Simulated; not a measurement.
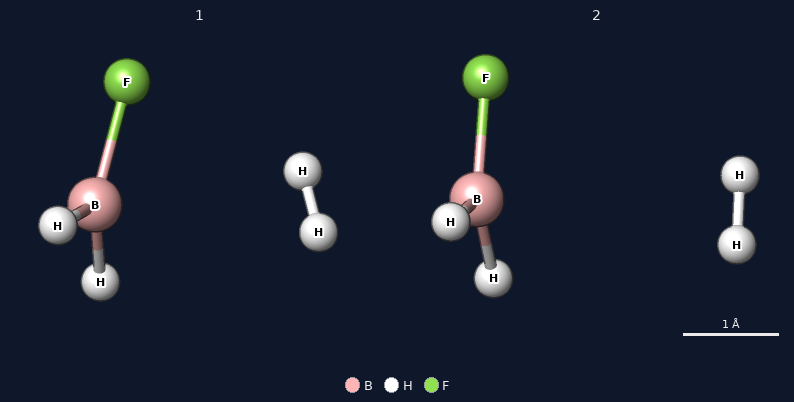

Two geometries of BH4F, drawn at one scale. One is the start of a relaxation, the other its converged end. Style: ball-and-stick. Shown from a free direction.

All numbers below come from RKS PBE0/cc-pVDZ. Settings: no spin polarisation; force threshold 0.03 eV/Å; at most 50 steps.

Which geometry has the lower energy?

Structure 2 is the relaxed one. The run was meant to prepare an end point of a later path (reaction) calculation, from a guessed geometry; whether the relaxed structure still is that end point isn't judged here. The atom that moves furthest after the best rigid fit is an H atom (0.44 Å). Largest moves by element: H 0.44 Å, F 0.42 Å, B 0.18 Å. Among the contacts that change: H–H 0.704 → 0.763 Å, B–F 1.370 → 1.332 Å. Over 6 accepted moves (7 points after the start) the energy falls by 3.82 kcal/mol. The largest force component goes from 2.5 to 0.025 eV/Å. The line search rejected the trial step at point 2 of the run, counted from 0.

The PBE0/cc-pVDZ relaxation behind this (6 atoms in its input) took 7.6 s of wall time on one thread of Arm Neoverse V1. Command: `dft run input.yaml --threads 1 --pin off --max-ram 2048MiB --backend cpu --events-out ev --progress --plain --runs-dir out`. The host was shared with other jobs. The program was a development build.
